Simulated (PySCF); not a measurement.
# LiClF−, a complex of two parts: interaction energy

Aim: the interaction energy of `[Li][Cl]` with `[F-]`.

Programs: PySCF 2.14.0. All values are calculated, for the isolated system unless a continuum is named. Atoms count from 0, parts from 1.

### 1 Starting point

3 atoms, charge -1, multiplicity 1; geometry: GFN2-xTB. Parts: 1 = atoms 0–1, `[Li][Cl]`, charge 0; 2 = atom 2, `[F-]`, charge -1.

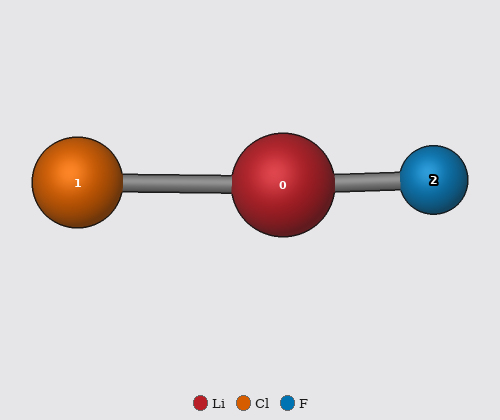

The starting geometry (lithium red, chlorine orange, fluorine blue), atoms numbered.

### 2 Optimising the geometry at PBE0-D3(BJ)/def2-SVPD

The job: settings as JSON, then the geometry in Å.

```
{"job": {"xc": "PBE0", "basis": "def2-SVPD", "d3": "d3bj", "grid": 2, "kind": "geom", "shake": 0.01}, "charge": -1, "multiplicity": 1, "parts": [{"atoms": "0-1", "charge": 0, "multiplicity": 1}, {"atoms": "2-2", "charge": -1, "multiplicity": 1}]}
Li     0.594121     0.157554    -0.992103
Cl    -0.480715     0.094431     0.886861
F      1.326979     0.243349    -2.395244
```

Run with:

```sh
OMP_NUM_THREADS=1 python cluster_run.py task.json out
```

The driver reads the jobs from task.json and runs them one after another.

What it wrote:

```text
step   0  E = -567.29379807  max force = 0.017460
step   1  E = -567.29537024  max force = 0.002365
step   2  E = -567.29542506  max force = 0.001355
step   3  E = -567.29545842  max force = 0.000297
step   4  E = -567.29546386  max force = 0.000478
step   5  E = -567.28811465  max force = 0.032319
step   6  E = -567.29370832  max force = 0.015190
step   7  E = -567.29499061  max force = 0.007295
step   8  E = -567.29540394  max force = 0.002656
step   9  E = -567.29548048  max force = 0.001282
step  10  E = -567.29550179  max force = 0.000303
step  11  E = -567.29550159  max force = 0.000149
optimisation converged
```

Wall time 9.3 s (1 thread of Arm Neoverse V2, shared host); peak memory 0.3 GiB.

Relaxation path: (the energy doesn't fall at every step)

```tsv
step	energy from step 0 (eV)	largest force component (eV/Å)
0	0.0000	0.8978
1	-0.0428	0.1216
2	-0.0443	0.0697
3	-0.0452	0.0153
4	-0.0453	0.0246
5	0.1547	1.6619
6	0.0024	0.7811
7	-0.0325	0.3751
8	-0.0437	0.1366
9	-0.0458	0.0659
10	-0.0464	0.0156
11	-0.0464	0.0077
```

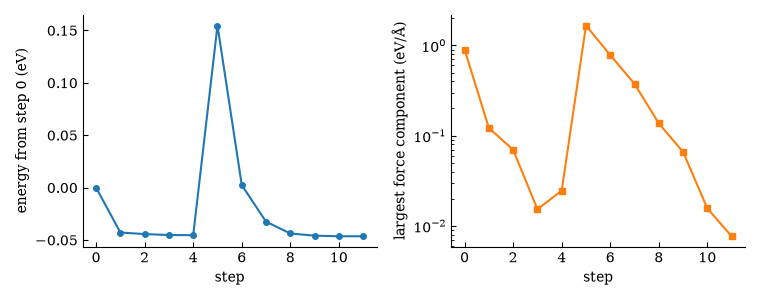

Energy and force, step by step.

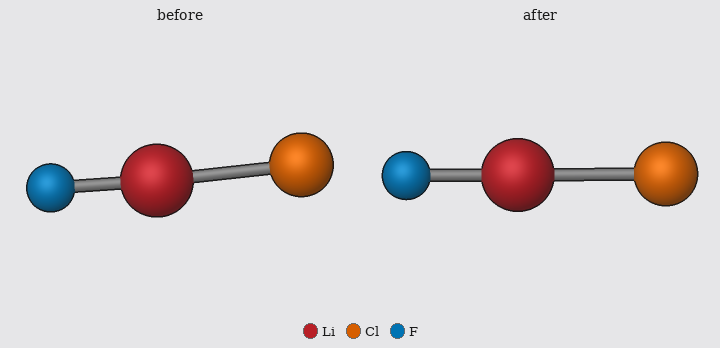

Before and after, at one scale.

Close pairs (by a distance rule), those that changed most:

```tsv
bond	before (Å)	after (Å)	change (Å)
Li0–F2	1.585	1.661	+0.075
Li0–Cl1	2.166	2.206	+0.041
```

The next job starts from the end point, and lists it.

```tsv
at the end point	value
point group (found at 0.08 Å tolerance)	Cinfv
rotational constants (GHz, main isotopes)	2.681, 2.681
```

Contacts at the end point (a selection, picked against the atoms' radii; other short pairs can be missing):

```tsv
atoms	distance (Å)	kind (by distance and angle)	angle (°)
Li0···F2	1.66	bonding distance	–
```

Against the parts relaxed at this level the binding energy is -79.82 kcal/mol, without counterpoise.

### 3 Coupled-cluster interaction energy: CCSD(T) and MP2, 1.66 Å

The job: settings as JSON, then the geometry in Å.

```
{"job": {"kind": "intercc", "basis": "aug-cc-pVDZ", "basis_large": "aug-cc-pVTZ"}, "charge": -1, "multiplicity": 1, "parts": [{"atoms": "0-1", "charge": 0, "multiplicity": 1}, {"atoms": "2-2", "charge": -1, "multiplicity": 1}]}
Li     0.544158     0.181393    -0.983413
Cl    -0.398148    -0.046953     0.998456
F      1.251587     0.356308    -2.475640
```

With the program's defaults for keys left out, this is: CCSD(T)/aug-cc-pVDZ and MP2/aug-cc-pVTZ counterpoise interaction energy, frozen core, gas phase.

What it wrote:

```text
part 1, own basis, geometry of the cluster
final grid: 22600 points
cycle   1  E = -467.0201724493  dE = -2.242e-01  |g| = 2.760e-01  |ddm| = 1.813e+00
cycle   2  E = -467.0447899508  dE = -2.462e-02  |g| = 1.340e-01  |ddm| = 1.106e+00
cycle   3  E = -467.0482957395  dE = -3.506e-03  |g| = 1.126e-02  |ddm| = 1.668e-01
cycle   4  E = -467.0483664468  dE = -7.071e-05  |g| = 2.302e-03  |ddm| = 6.937e-02
cycle   5  E = -467.0483726085  dE = -6.162e-06  |g| = 5.074e-04  |ddm| = 1.848e-02
cycle   6  E = -467.0483730096  dE = -4.011e-07  |g| = 1.165e-04  |ddm| = 3.743e-03
cycle   7  E = -467.0483730257  dE = -1.617e-08  |g| = 3.144e-05  |ddm| = 6.459e-04
cycle   8  E = -467.0483730266  dE = -8.648e-10  |g| = 7.621e-06  |ddm| = 1.416e-04
converged SCF energy = -467.0483730266

part 2, own basis, geometry of the cluster
final grid: 11608 points
cycle   1  E = -99.3550202149  dE = -3.012e-01  |g| = 7.108e-01  |ddm| = 4.305e-01
cycle   2  E = -99.3870143101  dE = -3.199e-02  |g| = 6.851e-01  |ddm| = 1.184e+00
cycle   3  E = -99.4507233523  dE = -6.371e-02  |g| = 2.691e-02  |ddm| = 5.264e-01
cycle   4  E = -99.4507942677  dE = -7.092e-05  |g| = 6.384e-03  |ddm| = 2.470e-02
cycle   5  E = -99.4507998036  dE = -5.536e-06  |g| = 5.254e-04  |ddm| = 6.456e-03
cycle   6  E = -99.4507998830  dE = -7.943e-08  |g| = 6.349e-05  |ddm| = 1.107e-03
cycle   7  E = -99.4507998838  dE = -7.742e-10  |g| = 5.742e-06  |ddm| = 9.425e-05
converged SCF energy = -99.4507998838

part 1, own basis, relaxed alone
final grid: 22600 points
cycle   1  E = -467.0251833906  dE = -1.926e-01  |g| = 2.739e-01  |ddm| = 2.100e+00
cycle   2  E = -467.0488437117  dE = -2.366e-02  |g| = 1.272e-01  |ddm| = 1.249e+00
cycle   3  E = -467.0519593846  dE = -3.116e-03  |g| = 1.082e-02  |ddm| = 1.701e-01
cycle   4  E = -467.0520364009  dE = -7.702e-05  |g| = 2.518e-03  |ddm| = 7.727e-02
cycle   5  E = -467.0520445924  dE = -8.192e-06  |g| = 6.538e-04  |ddm| = 2.106e-02
cycle   6  E = -467.0520452397  dE = -6.473e-07  |g| = 1.426e-04  |ddm| = 5.044e-03
cycle   7  E = -467.0520452571  dE = -1.734e-08  |g| = 3.762e-05  |ddm| = 6.841e-04
cycle   8  E = -467.0520452581  dE = -1.066e-09  |g| = 6.952e-06  |ddm| = 1.932e-04
cycle   9  E = -467.0520452582  dE = -4.206e-11  |g| = 1.122e-06  |ddm| = 4.930e-05
converged SCF energy = -467.0520452582

part 2, own basis, relaxed alone: E = -99.4507998838 (as before)

cluster
final grid: 3784 points
cycle   1  E = -566.6310702267  dE = -2.187e-02  |g| = 6.668e-02  |ddm| = 2.242e+00
cycle   2  E = -566.6325011589  dE = -1.431e-03  |g| = 2.442e-02  |ddm| = 5.430e-01
cycle   3  E = -566.6326677872  dE = -1.666e-04  |g| = 1.242e-02  |ddm| = 9.770e-02
cycle   4  E = -566.6327079750  dE = -4.019e-05  |g| = 2.184e-03  |ddm| = 6.089e-02
cycle   5  E = -566.6327108478  dE = -2.873e-06  |g| = 5.790e-04  |ddm| = 1.091e-02
cycle   6  E = -566.6327110877  dE = -2.398e-07  |g| = 1.453e-04  |ddm| = 2.169e-03
cycle   7  E = -566.6327111071  dE = -1.945e-08  |g| = 2.330e-05  |ddm| = 7.219e-04
cycle   8  E = -566.6327111075  dE = -3.972e-10  |g| = 5.850e-06  |ddm| = 1.727e-04
converged SCF energy = -566.6327111075

part 1 in the basis of the cluster
final grid: 3784 points
cycle   1  E = -467.0484857697  dE = -1.128e-04  |g| = 1.788e-03  |ddm| = 9.632e-01
cycle   2  E = -467.0484870028  dE = -1.233e-06  |g| = 2.217e-04  |ddm| = 1.217e-01
cycle   3  E = -467.0484870276  dE = -2.483e-08  |g| = 1.985e-05  |ddm| = 1.773e-02
cycle   4  E = -467.0484870279  dE = -3.103e-10  |g| = 5.585e-06  |ddm| = 6.405e-04
converged SCF energy = -467.0484870279

part 2 in the basis of the cluster
final grid: 3784 points
cycle   1  E = -99.4509063556  dE = -1.011e-04  |g| = 2.038e-03  |ddm| = 4.040e-01
cycle   2  E = -99.4509083157  dE = -1.960e-06  |g| = 2.988e-04  |ddm| = 5.815e-02
cycle   3  E = -99.4509083926  dE = -7.693e-08  |g| = 5.702e-05  |ddm| = 1.023e-02
cycle   4  E = -99.4509083945  dE = -1.909e-09  |g| = 3.021e-05  |ddm| = 3.864e-04
cycle   5  E = -99.4509083949  dE = -3.643e-10  |g| = 3.601e-06  |ddm| = 1.161e-04
converged SCF energy = -99.4509083949

Interaction energy (kcal/mol)
  counterpoise      -79.315
  uncorrected       -80.995
  dispersion part     0.000
  deformation         2.423
  binding           -76.892

Decomposition of the uncorrected value (kcal/mol)
  electrostatic     -98.064
  Pauli              29.025
  orbital           -14.754
  dispersion          0.000
  correlation         2.798

Charge of each part in the cluster: -0.007 -0.993
part 1 in the basis of the cluster: E(HF) = -467.035764626  E2 = -0.165927857  E(CCSD corr) = -0.178670605  (T) = -0.004224906
part 2 in the basis of the cluster: E(HF) = -99.428436438  E2 = -0.238815876  E(CCSD corr) = -0.235573815  (T) = -0.006355606
cluster: E(HF) = -566.596968791  E2 = -0.396799492  E(CCSD corr) = -0.408671443  (T) = -0.009290303

Counterpoise interaction energy (kcal/mol)
  hf_small                 -83.313
  mp2_small                -78.328
  ccsd_small               -79.816
  ccsdt_small              -79.006
  hf_large                 -83.657
  mp2_large                -79.315
  scs_mp2_large            -79.471
  mp2_limit                -79.586
  ccsdt_less_mp2            -0.678
  ccsdt_limit_estimate     -80.265
  bsse_mp2_large             1.679
```

It took 16 s on 1 thread of Arm Neoverse V2, shared host; peak memory 0.36 GiB.

Contacts at this geometry (a selection, picked against the atoms' radii; other short pairs can be missing):

```tsv
atoms	distance (Å)	kind (by distance and angle)	angle (°)
Li0···F2	1.66	bonding distance	–
```

Differences are taken before rounding.

```tsv
method	interaction energy (kcal/mol)	from CCSD(T), limit estimate (kcal/mol)
HF/aug-cc-pVDZ	-83.31	-3.05
MP2/aug-cc-pVDZ	-78.33	+1.94
CCSD/aug-cc-pVDZ	-79.82	+0.45
CCSD(T)/aug-cc-pVDZ	-79.01	+1.26
HF/aug-cc-pVTZ	-83.66	-3.39
MP2/aug-cc-pVTZ	-79.32	+0.95
SCS-MP2/aug-cc-pVTZ	-79.47	+0.79
MP2, extrapolated	-79.59	+0.68
CCSD(T), limit estimate	-80.26	0
```

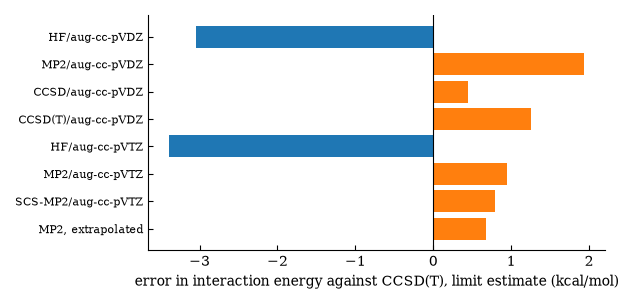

Error of each method against CCSD(T), limit estimate.

These energies keep the parts at their geometry in the cluster; deforming them to it costs 2.42 kcal/mol (MP2).

In this run the core of Li (1s) is correlated, in a basis without core functions; only the other cores are frozen.

### 4 Coupled-cluster interaction energy: CCSD(T) and MP2, 1.83 Å

Same as in step 3 but for these lines:

```diff
@@ -3,2 +3,2 @@
 Cl    -0.398148    -0.046953     0.998456
-F      1.251587     0.356308    -2.475640
+F      1.322330     0.373800    -2.624863
```

Method: CCSD(T)/aug-cc-pVDZ and MP2/aug-cc-pVTZ counterpoise interaction energy, frozen core, gas phase.

What it wrote:

```text
part 1, own basis, geometry of the cluster: E = -467.0483730266 (as before)

part 2, own basis, geometry of the cluster: E = -99.4507998838 (as before)

part 1, own basis, relaxed alone: E = -467.0520452582 (as before)

part 2, own basis, relaxed alone: E = -99.4507998838 (as before)

cluster
final grid: 3784 points
cycle   1  E = -566.6266723924  dE = -1.606e-02  |g| = 5.578e-02  |ddm| = 1.825e+00
cycle   2  E = -566.6278285700  dE = -1.156e-03  |g| = 1.954e-02  |ddm| = 4.042e-01
cycle   3  E = -566.6279657469  dE = -1.372e-04  |g| = 1.038e-02  |ddm| = 8.337e-02
cycle   4  E = -566.6279975670  dE = -3.182e-05  |g| = 2.478e-03  |ddm| = 4.441e-02
cycle   5  E = -566.6280005276  dE = -2.961e-06  |g| = 6.181e-04  |ddm| = 9.090e-03
cycle   6  E = -566.6280007964  dE = -2.688e-07  |g| = 1.559e-04  |ddm| = 2.445e-03
cycle   7  E = -566.6280008170  dE = -2.056e-08  |g| = 2.974e-05  |ddm| = 7.829e-04
cycle   8  E = -566.6280008176  dE = -5.894e-10  |g| = 9.432e-06  |ddm| = 1.771e-04
converged SCF energy = -566.6280008176

part 1 in the basis of the cluster
final grid: 3784 points
cycle   1  E = -467.0484751125  dE = -1.025e-04  |g| = 1.643e-03  |ddm| = 1.110e+00
cycle   2  E = -467.0484763112  dE = -1.199e-06  |g| = 2.100e-04  |ddm| = 1.413e-01
cycle   3  E = -467.0484763362  dE = -2.502e-08  |g| = 1.895e-05  |ddm| = 2.061e-02
cycle   4  E = -467.0484763365  dE = -2.891e-10  |g| = 5.002e-06  |ddm| = 6.714e-04
converged SCF energy = -467.0484763365

part 2 in the basis of the cluster
final grid: 3784 points
cycle   1  E = -99.4509006114  dE = -9.566e-05  |g| = 1.998e-03  |ddm| = 3.552e-01
cycle   2  E = -99.4509024759  dE = -1.865e-06  |g| = 2.974e-04  |ddm| = 5.122e-02
cycle   3  E = -99.4509025500  dE = -7.412e-08  |g| = 6.088e-05  |ddm| = 8.943e-03
cycle   4  E = -99.4509025519  dE = -1.861e-09  |g| = 3.033e-05  |ddm| = 2.859e-04
cycle   5  E = -99.4509025523  dE = -3.852e-10  |g| = 3.625e-06  |ddm| = 8.899e-05
converged SCF energy = -99.4509025523

Interaction energy (kcal/mol)
  counterpoise      -77.537
  uncorrected       -78.893
  dispersion part     0.000
  deformation         2.423
  binding           -75.113

Decomposition of the uncorrected value (kcal/mol)
  electrostatic     -85.627
  Pauli              15.704
  orbital           -10.914
  dispersion          0.000
  correlation         1.944

Charge of each part in the cluster: -0.009 -0.991
part 1 in the basis of the cluster: E(HF) = -467.035771043  E2 = -0.163059450  E(CCSD corr) = -0.175211145  (T) = -0.004202527
part 2 in the basis of the cluster: E(HF) = -99.428397610  E2 = -0.238755921  E(CCSD corr) = -0.235516363  (T) = -0.006328361
cluster: E(HF) = -566.592705104  E2 = -0.396078595  E(CCSD corr) = -0.406776098  (T) = -0.009514763

Counterpoise interaction energy (kcal/mol)
  hf_small                 -80.658
  mp2_small                -77.058
  ccsd_small               -78.178
  ccsdt_small              -77.541
  hf_large                 -80.712
  mp2_large                -77.537
  scs_mp2_large            -77.664
  mp2_limit                -77.716
  ccsdt_less_mp2            -0.483
  ccsdt_limit_estimate     -78.198
  bsse_mp2_large             1.357
```

Wall time 15 s (1 thread of Arm Neoverse V2, shared host); peak memory 0.36 GiB.

Contacts at this geometry (a selection, picked against the atoms' radii; other short pairs can be missing):

```tsv
atoms	distance (Å)	kind (by distance and angle)	angle (°)
Li0···F2	1.83	bonding distance	–
```

Differences are taken before rounding.

```tsv
method	interaction energy (kcal/mol)	from CCSD(T), limit estimate (kcal/mol)
HF/aug-cc-pVDZ	-80.66	-2.46
MP2/aug-cc-pVDZ	-77.06	+1.14
CCSD/aug-cc-pVDZ	-78.18	+0.02
CCSD(T)/aug-cc-pVDZ	-77.54	+0.66
HF/aug-cc-pVTZ	-80.71	-2.51
MP2/aug-cc-pVTZ	-77.54	+0.66
SCS-MP2/aug-cc-pVTZ	-77.66	+0.53
MP2, extrapolated	-77.72	+0.48
CCSD(T), limit estimate	-78.20	0
```

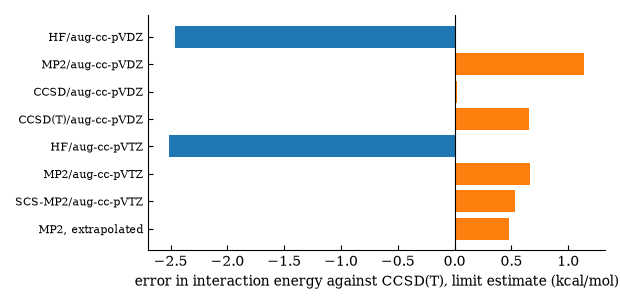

How far each level lands from CCSD(T), limit estimate.

These energies keep the parts at their geometry in the cluster; deforming them to it costs 2.42 kcal/mol (MP2).

In this run the core of Li (1s) is correlated, in a basis without core functions; only the other cores are frozen.

### 5 Coupled-cluster interaction energy: CCSD(T) and MP2, 1.58 Å

Same as in step 4 but for these lines:

```diff
@@ -3,2 +3,2 @@
 Cl    -0.398148    -0.046953     0.998456
-F      1.322330     0.373800    -2.624863
+F      1.216216     0.347562    -2.401029
```

Method: CCSD(T)/aug-cc-pVDZ and MP2/aug-cc-pVTZ counterpoise interaction energy, frozen core, gas phase.

What it wrote:

```text
part 1, own basis, geometry of the cluster: E = -467.0483730266 (as before)

part 2, own basis, geometry of the cluster: E = -99.4507998838 (as before)

part 1, own basis, relaxed alone: E = -467.0520452582 (as before)

part 2, own basis, relaxed alone: E = -99.4507998838 (as before)

cluster
final grid: 3784 points
cycle   1  E = -566.6297071131  dE = -2.612e-02  |g| = 7.416e-02  |ddm| = 2.540e+00
cycle   2  E = -566.6313565745  dE = -1.649e-03  |g| = 2.798e-02  |ddm| = 6.391e-01
cycle   3  E = -566.6315536051  dE = -1.970e-04  |g| = 1.354e-02  |ddm| = 1.063e-01
cycle   4  E = -566.6316005296  dE = -4.692e-05  |g| = 2.149e-03  |ddm| = 7.265e-02
cycle   5  E = -566.6316035906  dE = -3.061e-06  |g| = 5.994e-04  |ddm| = 1.226e-02
cycle   6  E = -566.6316038504  dE = -2.598e-07  |g| = 1.539e-04  |ddm| = 2.316e-03
cycle   7  E = -566.6316038713  dE = -2.093e-08  |g| = 2.571e-05  |ddm| = 7.606e-04
cycle   8  E = -566.6316038718  dE = -4.266e-10  |g| = 6.165e-06  |ddm| = 1.789e-04
converged SCF energy = -566.6316038718

part 1 in the basis of the cluster
final grid: 3784 points
cycle   1  E = -467.0484907347  dE = -1.176e-04  |g| = 1.857e-03  |ddm| = 8.965e-01
cycle   2  E = -467.0484919770  dE = -1.242e-06  |g| = 2.275e-04  |ddm| = 1.107e-01
cycle   3  E = -467.0484920016  dE = -2.460e-08  |g| = 2.017e-05  |ddm| = 1.597e-02
cycle   4  E = -467.0484920019  dE = -3.109e-10  |g| = 5.792e-06  |ddm| = 5.807e-04
converged SCF energy = -467.0484920019

part 2 in the basis of the cluster
final grid: 3784 points
cycle   1  E = -99.4509078778  dE = -1.024e-04  |g| = 2.026e-03  |ddm| = 3.899e-01
cycle   2  E = -99.4509098741  dE = -1.996e-06  |g| = 2.970e-04  |ddm| = 5.800e-02
cycle   3  E = -99.4509099527  dE = -7.859e-08  |g| = 5.462e-05  |ddm| = 1.052e-02
cycle   4  E = -99.4509099546  dE = -1.942e-09  |g| = 3.002e-05  |ddm| = 4.519e-04
cycle   5  E = -99.4509099550  dE = -3.465e-10  |g| = 3.616e-06  |ddm| = 1.298e-04
converged SCF energy = -99.4509099550

Interaction energy (kcal/mol)
  counterpoise      -77.969
  uncorrected       -79.842
  dispersion part     0.000
  deformation         2.423
  binding           -75.546

Decomposition of the uncorrected value (kcal/mol)
  electrostatic    -105.240
  Pauli              39.723
  orbital           -17.581
  dispersion          0.000
  correlation         3.256

Charge of each part in the cluster: -0.006 -0.994
part 1 in the basis of the cluster: E(HF) = -467.035762641  E2 = -0.167119639  E(CCSD corr) = -0.180157627  (T) = -0.004233770
part 2 in the basis of the cluster: E(HF) = -99.428453674  E2 = -0.238871876  E(CCSD corr) = -0.235626081  (T) = -0.006373093
cluster: E(HF) = -566.595487815  E2 = -0.396754148  E(CCSD corr) = -0.409212161  (T) = -0.009178816

Counterpoise interaction energy (kcal/mol)
  hf_small                 -82.374
  mp2_small                -76.578
  ccsd_small               -78.250
  ccsdt_small              -77.354
  hf_large                 -82.958
  mp2_large                -77.969
  scs_mp2_large            -78.130
  mp2_limit                -78.309
  ccsdt_less_mp2            -0.777
  ccsdt_limit_estimate     -79.086
  bsse_mp2_large             1.873
```

It took 16 s on 1 thread of Arm Neoverse V2, shared host; peak memory 0.36 GiB.

Contacts at this geometry (a selection, picked against the atoms' radii; other short pairs can be missing):

```tsv
atoms	distance (Å)	kind (by distance and angle)	angle (°)
Li0···F2	1.58	bonding distance	–
```

Differences are taken before rounding.

```tsv
method	interaction energy (kcal/mol)	from CCSD(T), limit estimate (kcal/mol)
HF/aug-cc-pVDZ	-82.37	-3.29
MP2/aug-cc-pVDZ	-76.58	+2.51
CCSD/aug-cc-pVDZ	-78.25	+0.84
CCSD(T)/aug-cc-pVDZ	-77.35	+1.73
HF/aug-cc-pVTZ	-82.96	-3.87
MP2/aug-cc-pVTZ	-77.97	+1.12
SCS-MP2/aug-cc-pVTZ	-78.13	+0.96
MP2, extrapolated	-78.31	+0.78
CCSD(T), limit estimate	-79.09	0
```

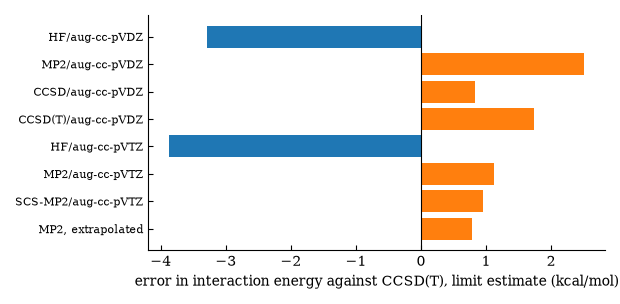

How far each level lands from CCSD(T), limit estimate.

These energies keep the parts at their geometry in the cluster; deforming them to it costs 2.42 kcal/mol (MP2).

In this run the core of Li (1s) is correlated, in a basis without core functions; only the other cores are frozen.

(Part 1 of 2 ends here.)
